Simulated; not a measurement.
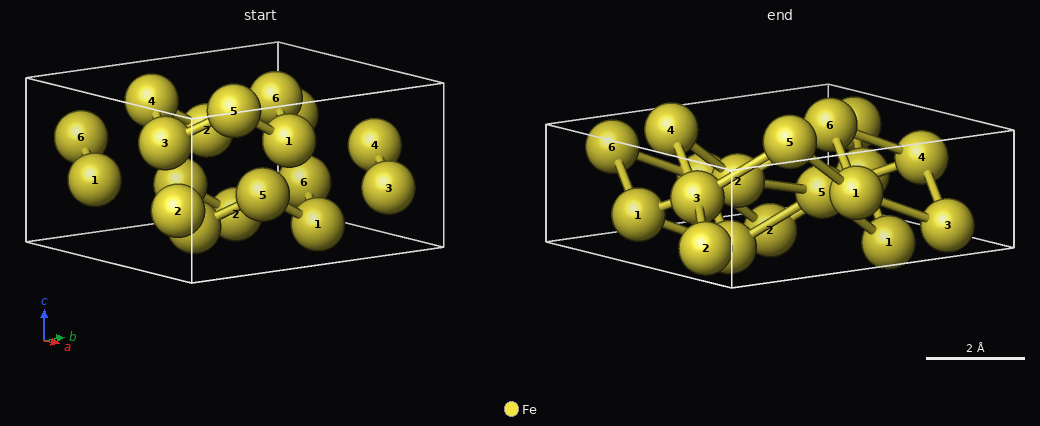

The structure of solid Fe (built on the S_148 type) (coarse preliminary run) before (left) and after (right) a relaxation, at one scale.

The picture is a ball-and-stick view of the conventional cell (3 times the calculation's cell), seen slightly off an axis. Lengths and directions refer to the drawn axes.

Case: S type (R-3, No. 148).

Level of theory: DFT PBE, scalar-relativistic, plane waves, PAW. Settings: plane-wave cutoff 420 eV; k-point mesh 6 × 6 × 6; occupations gaussian; smearing width 0.1 eV; collinear spin; cell and atoms relaxed; force threshold 0.04 eV/Å; at most 70 steps.

Q: Summarise the run.

A: Over 11 accepted moves (13 points after the start) the energy falls by 2954 meV per atom. The largest force component goes from 12 to 0.0027 eV/Å. Pressure: 86.77 GPa at the start and −0.04 GPa at the end. The SCF was repeated twice at an unchanged geometry on a basis and grid sized afresh for the cell, which shifted the energy by 13.9 meV per atom at most. The largest moves relative to the cell, 0.47 Å, are those of Fe1, Fe2, Fe3, Fe4, Fe5 and Fe6. Fe2 goes roughly along [−1 0 −3]. Cell: a = b 8.655 → 9.699 Å (+12.1 %), c 3.397 → 2.435 Å (−28.3 %). Volume −10.0 %. Among the contacts that change: Fe1–Fe1 3.397 → 2.435 Å, Fe1–Fe2 2.594 → 3.399 Å, Fe1–Fe5 3.067 → 2.317 Å, Fe1–Fe5 (another image) 1.662 → 2.302 Å. New bonds form: Fe1–Fe5 (3.07 → 2.32 Å), Fe1–Fe6 (3.07 → 2.32 Å), Fe2–Fe4 (3.07 → 2.32 Å), Fe2–Fe6 (3.07 → 2.32 Å). Bond angles that change, for instance: Fe5–Fe1–Fe6 102.6° → 95.2°. The space group stays R-3 (No. 148). The program noted that the starting moments weren't kept. The run may lie on a higher electronic state than the lowest, so the end point isn't shown to be the ground-state structure. The run took roughly 10 core-minutes on a shared host.
